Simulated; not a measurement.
## TaH4Cl2O2F: molecular dynamics (part 1 of 3)

- system: TaH4Cl2O2F
- method: RKS B3LYP-D4/def2-SVP

It belongs to a series of runs on one base structure; here: dynamics from the highest image of the converged band. Figures and captions count atoms from 1; the log counts them from 0 in places.

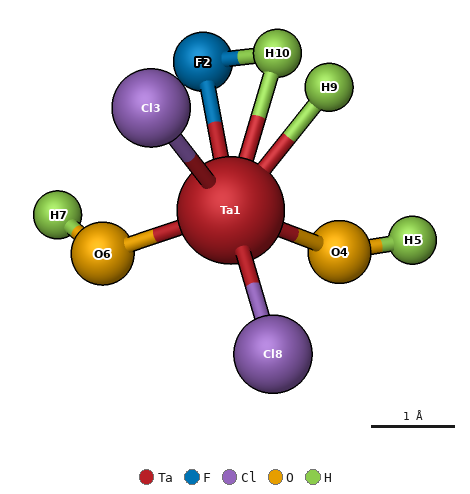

**Figure 1.** The input geometry (ball-and-stick view, seen at a tilt; atoms are numbered from 1 in the order of the input). Sticks mark near contacts.

### Results in brief

| quantity | value |
| --- | --- |
| outcome | finished |
| mean temperature over the second half | 1095 K |
| trajectory | 200 steps, 100 fs |
| ensemble | nve |
| temperature in the input | 300.0 K |
| time step | 0.5 fs |
| potential energy (last step) | −33467.9262 eV |
| mean-field energy (last step) | −33467.5696 eV |
| largest force (length of the vector) (last step) | 4.800 eV/Å |
| hardware | 4 threads of Arm Neoverse V2, 24 GiB of memory available, shared host |
| wall time | 7.7 min (CPU time 29 min) |
| peak memory | 0.36 GiB |

### Remarks

So short a trajectory is not equilibrated.

### The input
```yaml
crystal:
  periodic: [false, false, false]
  atoms:
    - { symbol: Ta, position_ang: [-0.425999, -0.368187, 0.265856] }
    - { symbol: F, position_ang: [1.585613, 0.613388, 0.298702] }
    - { symbol: Cl, position_ang: [-0.146087, -0.665462, 2.58891] }
    - { symbol: O, position_ang: [-0.131302, -0.673697, -1.576063] }
    - { symbol: H, position_ang: [0.327862, -1.182964, -2.251896] }
    - { symbol: O, position_ang: [-0.946977, 1.432023, 0.251185] }
    - { symbol: H, position_ang: [-0.419182, 2.242995, 0.287189] }
    - { symbol: Cl, position_ang: [-2.400923, -1.586331, 0.275528] }
    - { symbol: H, position_ang: [1.162708, -1.445977, 0.338007] }
    - { symbol: H, position_ang: [1.649185, -0.520088, 0.33518] }
basis:
  gaussian: { orbitals: def2-SVP }
hamiltonian:
  xc: b3lyp
  dispersion: d4
md:
  timestep: 0.5
  n_steps: 200
  ensemble: nve
  temperature: 300.0
  initial_velocities: maxwell_boltzmann
  seed: 5067
```

Launch command:
```bash
dft run input.yaml --threads 4 --pin off --max-ram 5120MiB --backend cpu --events-out ev --progress --plain --runs-dir out
```

### What the program printed
```
Engine: dft, aarch64-unknown-linux-gnu
Functional definition: B3LYP
  parameter a0 = 0.2
  parameter ax = 0.72
  parameter ac = 0.81
  exchange = (1 - a0 - ax)*slater_x + ax*b88_x + a0*exact_x
  correlation = (1 - ac)*vwn_rpa_c + ac*lyp_c
1332 factors; integrals over basis functions are off by at most 4.0e-4 eV
mean field evaluation 1: about -33455.3212 eV, gradient 8.1e1 eV
mean field evaluation 2: about -33321.5064 eV, gradient 2.7e2 eV
mean field evaluation 4: about -33466.8645 eV, gradient 1.3e1 eV
mean field evaluation 8: about -33467.2882 eV, gradient 5.1e-1 eV
mean field evaluation 16: about -33467.2888 eV, gradient 7.3e-5 eV
mean field -33467.28883593 eV, -1229.9001797772 hartree, gradient 7.4e-5 eV, S^2 0.000000; 0 other end points of the search recorded, 0 dependent functions left out
the calculation of the forces begins
reference -33467.28915518 eV, -1229.9001915093 hartree; 38, 38 occupied and 92, 92 virtual orbitals, 1332 factors
md step     0: t =     0.00 fs  T =   300.0 K  F+E_penalty+E_count = -33467.69622891 eV  E_kin = 0.310224 eV  conserved = -33467.38600491 eV  (30 SCF iters)
these checks for a lower state are left out or cut short: starts, cluster_reference, orbital_swaps, neighbouring_geometries, increment
1332 factors; integrals over basis functions are off by at most 4.0e-4 eV
mean field -33467.28682828 eV, -1229.9001059976 hartree, gradient 1.5e-5 eV, S^2 0.000000; 0 other end points of the search recorded, 0 dependent functions left out
the calculation of the forces begins
reference -33467.28714755 eV, -1229.9001177306 hartree; 38, 38 occupied and 92, 92 virtual orbitals, 1332 factors
md step     1: t =     0.50 fs  T =   298.3 K  F+E_penalty+E_count = -33467.69445761 eV  E_kin = 0.308476 eV  conserved = -33467.38598171 eV  (35 SCF iters, 3 dispersion substeps)
[... from here on the SCF iterations and repeated set-up lines of each step are left out, up to the last step ...]
md step     2: t =     1.00 fs  T =   293.4 K  F+E_penalty+E_count = -33467.68938206 eV  E_kin = 0.303440 eV  conserved = -33467.38594176 eV  (35 SCF iters, 3 dispersion substeps)
md step     3: t =     1.50 fs  T =   286.0 K  F+E_penalty+E_count = -33467.68160026 eV  E_kin = 0.295710 eV  conserved = -33467.38589075 eV  (35 SCF iters, 3 dispersion substeps)
md step     4: t =     2.00 fs  T =   276.6 K  F+E_penalty+E_count = -33467.67188946 eV  E_kin = 0.286054 eV  conserved = -33467.38583575 eV  (35 SCF iters, 3 dispersion substeps)
md step     5: t =     2.50 fs  T =   266.2 K  F+E_penalty+E_count = -33467.66109689 eV  E_kin = 0.275315 eV  conserved = -33467.38578221 eV  (35 SCF iters, 3 dispersion substeps)
md step     6: t =     3.00 fs  T =   255.6 K  F+E_penalty+E_count = -33467.65005388 eV  E_kin = 0.264320 eV  conserved = -33467.38573386 eV  (35 SCF iters, 3 dispersion substeps)
md step     7: t =     3.50 fs  T =   245.5 K  F+E_penalty+E_count = -33467.63952104 eV  E_kin = 0.253829 eV  conserved = -33467.38569208 eV  (34 SCF iters, 3 dispersion substeps)
md step     8: t =     4.00 fs  T =   236.4 K  F+E_penalty+E_count = -33467.63016092 eV  E_kin = 0.244503 eV  conserved = -33467.38565827 eV  (35 SCF iters, 3 dispersion substeps)
md step     9: t =     4.50 fs  T =   229.1 K  F+E_penalty+E_count = -33467.62251478 eV  E_kin = 0.236880 eV  conserved = -33467.38563434 eV  (34 SCF iters, 3 dispersion substeps)
md step    10: t =     5.00 fs  T =   223.7 K  F+E_penalty+E_count = -33467.61696967 eV  E_kin = 0.231346 eV  conserved = -33467.38562332 eV  (35 SCF iters, 3 dispersion substeps)
md step    11: t =     5.50 fs  T =   220.6 K  F+E_penalty+E_count = -33467.61371239 eV  E_kin = 0.228084 eV  conserved = -33467.38562811 eV  (35 SCF iters, 3 dispersion substeps)
md step    12: t =     6.00 fs  T =   219.6 K  F+E_penalty+E_count = -33467.61268613 eV  E_kin = 0.227036 eV  conserved = -33467.38565025 eV  (34 SCF iters, 3 dispersion substeps)
md step    13: t =     6.50 fs  T =   220.4 K  F+E_penalty+E_count = -33467.61357155 eV  E_kin = 0.227884 eV  conserved = -33467.38568758 eV  (35 SCF iters, 3 dispersion substeps)
md step    14: t =     7.00 fs  T =   222.5 K  F+E_penalty+E_count = -33467.61581681 eV  E_kin = 0.230082 eV  conserved = -33467.38573480 eV  (35 SCF iters, 3 dispersion substeps)
md step    15: t =     7.50 fs  T =   225.3 K  F+E_penalty+E_count = -33467.61872193 eV  E_kin = 0.232939 eV  conserved = -33467.38578312 eV  (35 SCF iters, 3 dispersion substeps)
md step    16: t =     8.00 fs  T =   228.0 K  F+E_penalty+E_count = -33467.62157409 eV  E_kin = 0.235751 eV  conserved = -33467.38582262 eV  (34 SCF iters, 3 dispersion substeps)
md step    17: t =     8.50 fs  T =   230.1 K  F+E_penalty+E_count = -33467.62380572 eV  E_kin = 0.237963 eV  conserved = -33467.38584284 eV  (32 SCF iters, 3 dispersion substeps)
md step    18: t =     9.00 fs  T =   231.4 K  F+E_penalty+E_count = -33467.62514382 eV  E_kin = 0.239305 eV  conserved = -33467.38583843 eV  (35 SCF iters, 3 dispersion substeps)
md step    19: t =     9.50 fs  T =   232.0 K  F+E_penalty+E_count = -33467.62569467 eV  E_kin = 0.239885 eV  conserved = -33467.38580984 eV  (35 SCF iters, 3 dispersion substeps)
md step    20: t =    10.00 fs  T =   232.3 K  F+E_penalty+E_count = -33467.62593069 eV  E_kin = 0.240166 eV  conserved = -33467.38576448 eV  (34 SCF iters, 3 dispersion substeps)
md step    21: t =    10.50 fs  T =   232.9 K  F+E_penalty+E_count = -33467.62656294 eV  E_kin = 0.240846 eV  conserved = -33467.38571707 eV  (35 SCF iters, 3 dispersion substeps)
md step    22: t =    11.00 fs  T =   234.6 K  F+E_penalty+E_count = -33467.62831944 eV  E_kin = 0.242636 eV  conserved = -33467.38568355 eV  (35 SCF iters, 3 dispersion substeps)
md step    23: t =    11.50 fs  T =   237.9 K  F+E_penalty+E_count = -33467.63170576 eV  E_kin = 0.246031 eV  conserved = -33467.38567479 eV  (34 SCF iters, 3 dispersion substeps)
md step    24: t =    12.00 fs  T =   242.9 K  F+E_penalty+E_count = -33467.63684259 eV  E_kin = 0.251150 eV  conserved = -33467.38569247 eV  (35 SCF iters, 3 dispersion substeps)
md step    25: t =    12.50 fs  T =   249.2 K  F+E_penalty+E_count = -33467.64345134 eV  E_kin = 0.257724 eV  conserved = -33467.38572701 eV  (35 SCF iters, 3 dispersion substeps)
md step    26: t =    13.00 fs  T =   256.5 K  F+E_penalty+E_count = -33467.65099985 eV  E_kin = 0.265237 eV  conserved = -33467.38576320 eV  (35 SCF iters, 3 dispersion substeps)
md step    27: t =    13.50 fs  T =   264.1 K  F+E_penalty+E_count = -33467.65893425 eV  E_kin = 0.273147 eV  conserved = -33467.38578699 eV  (35 SCF iters, 3 dispersion substeps)
md step    28: t =    14.00 fs  T =   271.8 K  F+E_penalty+E_count = -33467.66689277 eV  E_kin = 0.281102 eV  conserved = -33467.38579084 eV  (35 SCF iters, 3 dispersion substeps)
md step    29: t =    14.50 fs  T =   279.5 K  F+E_penalty+E_count = -33467.67481901 eV  E_kin = 0.289043 eV  conserved = -33467.38577559 eV  (34 SCF iters, 3 dispersion substeps)
md step    30: t =    15.00 fs  T =   287.4 K  F+E_penalty+E_count = -33467.68294957 eV  E_kin = 0.297201 eV  conserved = -33467.38574854 eV  (35 SCF iters, 3 dispersion substeps)
md step    31: t =    15.50 fs  T =   295.9 K  F+E_penalty+E_count = -33467.69170324 eV  E_kin = 0.305984 eV  conserved = -33467.38571904 eV  (35 SCF iters, 3 dispersion substeps)
md step    32: t =    16.00 fs  T =   305.4 K  F+E_penalty+E_count = -33467.70152597 eV  E_kin = 0.315829 eV  conserved = -33467.38569735 eV  (35 SCF iters, 3 dispersion substeps)
md step    33: t =    16.50 fs  T =   316.3 K  F+E_penalty+E_count = -33467.71273085 eV  E_kin = 0.327039 eV  conserved = -33467.38569218 eV  (35 SCF iters, 3 dispersion substeps)
md step    34: t =    17.00 fs  T =   328.5 K  F+E_penalty+E_count = -33467.72536406 eV  E_kin = 0.339654 eV  conserved = -33467.38570984 eV  (35 SCF iters, 3 dispersion substeps)
md step    35: t =    17.50 fs  T =   341.7 K  F+E_penalty+E_count = -33467.73911554 eV  E_kin = 0.353364 eV  conserved = -33467.38575125 eV  (35 SCF iters, 3 dispersion substeps)
md step    36: t =    18.00 fs  T =   355.4 K  F+E_penalty+E_count = -33467.75331262 eV  E_kin = 0.367503 eV  conserved = -33467.38580998 eV  (32 SCF iters, 3 dispersion substeps)
md step    37: t =    18.50 fs  T =   368.6 K  F+E_penalty+E_count = -33467.76704533 eV  E_kin = 0.381179 eV  conserved = -33467.38586654 eV  (35 SCF iters, 3 dispersion substeps)
md step    38: t =    19.00 fs  T =   380.6 K  F+E_penalty+E_count = -33467.77947339 eV  E_kin = 0.393581 eV  conserved = -33467.38589245 eV  (35 SCF iters, 3 dispersion substeps)
md step    39: t =    19.50 fs  T =   391.1 K  F+E_penalty+E_count = -33467.79025925 eV  E_kin = 0.404396 eV  conserved = -33467.38586300 eV  (35 SCF iters, 3 dispersion substeps)
md step    40: t =    20.00 fs  T =   400.5 K  F+E_penalty+E_count = -33467.79992168 eV  E_kin = 0.414143 eV  conserved = -33467.38577899 eV  (35 SCF iters, 3 dispersion substeps)
md step    41: t =    20.50 fs  T =   410.1 K  F+E_penalty+E_count = -33467.80979035 eV  E_kin = 0.424111 eV  conserved = -33467.38567971 eV  (35 SCF iters, 3 dispersion substeps)
md step    42: t =    21.00 fs  T =   421.4 K  F+E_penalty+E_count = -33467.82138763 eV  E_kin = 0.435760 eV  conserved = -33467.38562751 eV  (34 SCF iters, 3 dispersion substeps)
md step    43: t =    21.50 fs  T =   435.0 K  F+E_penalty+E_count = -33467.83550451 eV  E_kin = 0.449844 eV  conserved = -33467.38566080 eV  (34 SCF iters, 3 dispersion substeps)
md step    44: t =    22.00 fs  T =   450.5 K  F+E_penalty+E_count = -33467.85164382 eV  E_kin = 0.465884 eV  conserved = -33467.38575951 eV  (35 SCF iters, 3 dispersion substeps)
md step    45: t =    22.50 fs  T =   466.6 K  F+E_penalty+E_count = -33467.86832624 eV  E_kin = 0.482468 eV  conserved = -33467.38585869 eV  (35 SCF iters, 3 dispersion substeps)
md step    46: t =    23.00 fs  T =   481.7 K  F+E_penalty+E_count = -33467.88405858 eV  E_kin = 0.498160 eV  conserved = -33467.38589856 eV  (34 SCF iters, 3 dispersion substeps)
md step    47: t =    23.50 fs  T =   495.5 K  F+E_penalty+E_count = -33467.89823971 eV  E_kin = 0.512377 eV  conserved = -33467.38586247 eV  (35 SCF iters, 3 dispersion substeps)
md step    48: t =    24.00 fs  T =   508.3 K  F+E_penalty+E_count = -33467.91142618 eV  E_kin = 0.525647 eV  conserved = -33467.38577884 eV  (35 SCF iters, 3 dispersion substeps)
md step    49: t =    24.50 fs  T =   521.4 K  F+E_penalty+E_count = -33467.92491103 eV  E_kin = 0.539215 eV  conserved = -33467.38569633 eV  (35 SCF iters, 3 dispersion substeps)
md step    50: t =    25.00 fs  T =   536.0 K  F+E_penalty+E_count = -33467.93997104 eV  E_kin = 0.554313 eV  conserved = -33467.38565822 eV  (35 SCF iters, 3 dispersion substeps)
md step    51: t =    25.50 fs  T =   552.7 K  F+E_penalty+E_count = -33467.95719236 eV  E_kin = 0.571505 eV  conserved = -33467.38568687 eV  (35 SCF iters, 3 dispersion substeps)
md step    52: t =    26.00 fs  T =   570.9 K  F+E_penalty+E_count = -33467.97613562 eV  E_kin = 0.590359 eV  conserved = -33467.38577650 eV  (35 SCF iters, 3 dispersion substeps)
md step    53: t =    26.50 fs  T =   589.5 K  F+E_penalty+E_count = -33467.99544444 eV  E_kin = 0.609553 eV  conserved = -33467.38589112 eV  (35 SCF iters, 3 dispersion substeps)
md step    54: t =    27.00 fs  T =   606.8 K  F+E_penalty+E_count = -33468.01341290 eV  E_kin = 0.627440 eV  conserved = -33467.38597309 eV  (35 SCF iters, 3 dispersion substeps)
md step    55: t =    27.50 fs  T =   621.7 K  F+E_penalty+E_count = -33468.02888129 eV  E_kin = 0.642914 eV  conserved = -33467.38596691 eV  (32 SCF iters, 3 dispersion substeps)
md step    56: t =    28.00 fs  T =   634.6 K  F+E_penalty+E_count = -33468.04205525 eV  E_kin = 0.656193 eV  conserved = -33467.38586189 eV  (35 SCF iters, 3 dispersion substeps)
md step    57: t =    28.50 fs  T =   646.8 K  F+E_penalty+E_count = -33468.05461502 eV  E_kin = 0.668894 eV  conserved = -33467.38572114 eV  (35 SCF iters, 3 dispersion substeps)
md step    58: t =    29.00 fs  T =   660.6 K  F+E_penalty+E_count = -33468.06874071 eV  E_kin = 0.683093 eV  conserved = -33467.38564747 eV  (35 SCF iters, 3 dispersion substeps)
md step    59: t =    29.50 fs  T =   676.8 K  F+E_penalty+E_count = -33468.08556548 eV  E_kin = 0.699864 eV  conserved = -33467.38570168 eV  (35 SCF iters, 3 dispersion substeps)
md step    60: t =    30.00 fs  T =   694.8 K  F+E_penalty+E_count = -33468.10428576 eV  E_kin = 0.718442 eV  conserved = -33467.38584383 eV  (35 SCF iters, 3 dispersion substeps)
md step    61: t =    30.50 fs  T =   712.5 K  F+E_penalty+E_count = -33468.12275590 eV  E_kin = 0.736786 eV  conserved = -33467.38596947 eV  (35 SCF iters, 3 dispersion substeps)
md step    62: t =    31.00 fs  T =   728.2 K  F+E_penalty+E_count = -33468.13904940 eV  E_kin = 0.753051 eV  conserved = -33467.38599839 eV  (35 SCF iters, 3 dispersion substeps)
md step    63: t =    31.50 fs  T =   741.5 K  F+E_penalty+E_count = -33468.15269151 eV  E_kin = 0.766766 eV  conserved = -33467.38592526 eV  (35 SCF iters, 3 dispersion substeps)
md step    64: t =    32.00 fs  T =   753.3 K  F+E_penalty+E_count = -33468.16477344 eV  E_kin = 0.778969 eV  conserved = -33467.38580446 eV  (35 SCF iters, 3 dispersion substeps)
md step    65: t =    32.50 fs  T =   765.3 K  F+E_penalty+E_count = -33468.17713731 eV  E_kin = 0.791432 eV  conserved = -33467.38570491 eV  (35 SCF iters, 3 dispersion substeps)
md step    66: t =    33.00 fs  T =   779.1 K  F+E_penalty+E_count = -33468.19131526 eV  E_kin = 0.805640 eV  conserved = -33467.38567547 eV  (35 SCF iters, 3 dispersion substeps)
md step    67: t =    33.50 fs  T =   795.0 K  F+E_penalty+E_count = -33468.20777690 eV  E_kin = 0.822046 eV  conserved = -33467.38573120 eV  (35 SCF iters, 3 dispersion substeps)
md step    68: t =    34.00 fs  T =   812.2 K  F+E_penalty+E_count = -33468.22569937 eV  E_kin = 0.839849 eV  conserved = -33467.38585081 eV  (35 SCF iters, 3 dispersion substeps)
md step    69: t =    34.50 fs  T =   829.1 K  F+E_penalty+E_count = -33468.24329584 eV  E_kin = 0.857317 eV  conserved = -33467.38597890 eV  (35 SCF iters, 3 dispersion substeps)
md step    70: t =    35.00 fs  T =   843.9 K  F+E_penalty+E_count = -33468.25867026 eV  E_kin = 0.872627 eV  conserved = -33467.38604367 eV  (35 SCF iters, 3 dispersion substeps)
md step    71: t =    35.50 fs  T =   855.8 K  F+E_penalty+E_count = -33468.27091852 eV  E_kin = 0.884922 eV  conserved = -33467.38599671 eV  (35 SCF iters, 3 dispersion substeps)
md step    72: t =    36.00 fs  T =   865.5 K  F+E_penalty+E_count = -33468.28083307 eV  E_kin = 0.894970 eV  conserved = -33467.38586280 eV  (35 SCF iters, 3 dispersion substeps)
md step    73: t =    36.50 fs  T =   874.9 K  F+E_penalty+E_count = -33468.29050337 eV  E_kin = 0.904763 eV  conserved = -33467.38574037 eV  (35 SCF iters, 3 dispersion substeps)
md step    74: t =    37.00 fs  T =   885.9 K  F+E_penalty+E_count = -33468.30181085 eV  E_kin = 0.916076 eV  conserved = -33467.38573444 eV  (31 SCF iters, 3 dispersion substeps)
md step    75: t =    37.50 fs  T =   898.4 K  F+E_penalty+E_count = -33468.31487450 eV  E_kin = 0.929014 eV  conserved = -33467.38586047 eV  (35 SCF iters, 3 dispersion substeps)
md step    76: t =    38.00 fs  T =   910.8 K  F+E_penalty+E_count = -33468.32782375 eV  E_kin = 0.941794 eV  conserved = -33467.38602933 eV  (35 SCF iters, 3 dispersion substeps)
md step    77: t =    38.50 fs  T =   920.6 K  F+E_penalty+E_count = -33468.33812524 eV  E_kin = 0.951997 eV  conserved = -33467.38612806 eV  (35 SCF iters, 3 dispersion substeps)
md step    78: t =    39.00 fs  T =   926.6 K  F+E_penalty+E_count = -33468.34428889 eV  E_kin = 0.958182 eV  conserved = -33467.38610665 eV  (35 SCF iters, 3 dispersion substeps)
md step    79: t =    39.50 fs  T =   929.0 K  F+E_penalty+E_count = -33468.34665297 eV  E_kin = 0.960656 eV  conserved = -33467.38599686 eV  (35 SCF iters, 3 dispersion substeps)
md step    80: t =    40.00 fs  T =   929.4 K  F+E_penalty+E_count = -33468.34693877 eV  E_kin = 0.961069 eV  conserved = -33467.38586944 eV  (35 SCF iters, 3 dispersion substeps)
md step    81: t =    40.50 fs  T =   929.7 K  F+E_penalty+E_count = -33468.34716334 eV  E_kin = 0.961374 eV  conserved = -33467.38578951 eV  (34 SCF iters, 3 dispersion substeps)
md step    82: t =    41.00 fs  T =   931.1 K  F+E_penalty+E_count = -33468.34862722 eV  E_kin = 0.962837 eV  conserved = -33467.38579043 eV  (35 SCF iters, 3 dispersion substeps)
md step    83: t =    41.50 fs  T =   933.7 K  F+E_penalty+E_count = -33468.35138843 eV  E_kin = 0.965522 eV  conserved = -33467.38586691 eV  (34 SCF iters, 3 dispersion substeps)
```
